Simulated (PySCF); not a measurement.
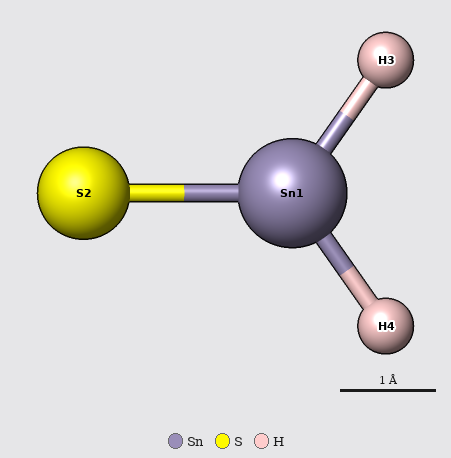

The structure (ball-and-stick view, seen at a tilt; atoms are numbered from 1 in the order of the input). Sticks mark near contacts. Bond lengths as drawn: H–Sn 1.71 Å and S–Sn 2.20 Å.

## SnH₂S: frequency calculation

System: SnH₂S.
Method: RKS PBE0-D4/def2-TZVP, density fitting (PySCF 2.14.0).

The geometry comes from this level: PBE0-D4/def2-TZVP.

**Input file**
```python
import json, numpy as np
from pyscf import gto, scf, dft, mp, cc
EV, BOHR = 27.211386245988, 0.529177210903
mol = gto.M(atom="""
Sn -0.999287 -0.337776 0.782782
S -1.723114 1.675613 0.267039
H -1.400391 -1.772656 -0.058109
H 0.048703 -0.702844 2.084728
""", basis="def2-tzvp", ecp={"Sn": "def2-svp"}, charge=0, spin=0, max_memory=8670, verbose=0)
def mean_field(mol, dm=None):
    mf = dft.RKS(mol, xc="pbe0").density_fit()
    mf.conv_tol = 1e-9; mf.grids.level = 4
    mf.kernel(dm0=dm)
    if not mf.converged: mf = mf.newton().run(mf.mo_coeff, mf.mo_occ)
    assert mf.converged
    return mf
def d4(mol):
    from pyscf.dispersion.dftd4 import DFTD4Dispersion
    real = gto.M(atom=[(mol.atom_pure_symbol(i), mol.atom_coord(i)) for i in range(4)], unit='B', charge=mol.charge, spin=None, basis='def2-svp', verbose=0)
    r = DFTD4Dispersion(real, xc="pbe0", atm=True).get_dispersion(grad=True); return r["energy"], r["gradient"]
def energy_and_gradient(mol, dm=None):
    mf = mean_field(mol, dm); e, g = d4(mol)
    return mf, (mf.e_tot + e) * EV, (mf.nuc_grad_method().kernel()[:4] + g) * EV / BOHR
out = {}
from pyscf.hessian import thermo
mf = mean_field(mol); n = mol.natm; h = mf.Hessian().kernel(); x0 = mol.atom_coords()
for i in range(n):
    for a in range(3):
        g = []
        for s in (1, -1):
            x = x0.copy(); x[i, a] += s * 0.005; g.append(d4(mol.set_geom_(x, unit='B', inplace=False))[1])
        h[i, :, a, :] += (g[0] - g[1]) / 0.01
for i in range(n): h[i, i] -= h[i].sum(0)  # translational sum rule: the analytic Hessian lacks the grid's response
w = thermo.harmonic_analysis(mol, h, imaginary_freq=False)['freq_wavenumber']; r = w[w > 0] * 1.239842e-4; T = [298.15, 498.15, 698.15, 898.15]
print("Vibrations: " + " ".join(f"{a:.2f}" for a in w) + f" cm⁻¹, zero-point energy {r.sum() / 2:.6f} eV")
A = [r.sum() / 2 + 8.617333e-5 * t * np.log(1 - np.exp(-r / 8.617333e-5 / t)).sum() for t in T]
out.update(energy=(mf.e_tot + d4(mol)[0]) * EV, converged=True, hessian=(h.transpose(0, 2, 1, 3).reshape(3 * n, -1) * EV / BOHR**2).round(5).tolist(), temperatures=T, free_energy=A)
out['s2'] = mf.spin_square()[0]; out['nelec'] = mol.nelec
print(f"Total energy {out['energy']:.6f} eV, <S^2> {out['s2']:.4f}")
json.dump(out, open("out.json", "w"), default=float)
```

Hardware: 4 threads of Arm Neoverse V2, 23 GiB of memory available, shared host.

Launch command:
```bash
OMP_NUM_THREADS=4 python run.py
```

**The program's output**
```
Vibrations: 423.26 462.83 497.93 716.20 1910.26 1918.45 cm⁻¹, zero-point energy 0.367547 eV
Total energy -16695.707794 eV, <S^2> 0.0000
```

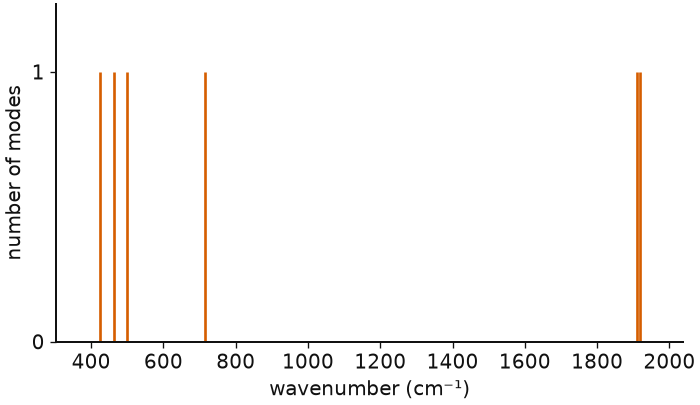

Harmonic vibrational wavenumbers from the force constants; neighbouring modes closer than 7 cm⁻¹ are counted in one stick. 6 modes from 423 to 1918 cm⁻¹, none imaginary.

**Summary**

```json
{"quantity": "outcome", "value": "converged"}
{"quantity": "total energy", "value": "−16695.7078 eV"}
{"quantity": "wall time", "value": "30 s (CPU time 1.7 min)"}
{"quantity": "peak memory", "value": "1.3 GiB"}
```
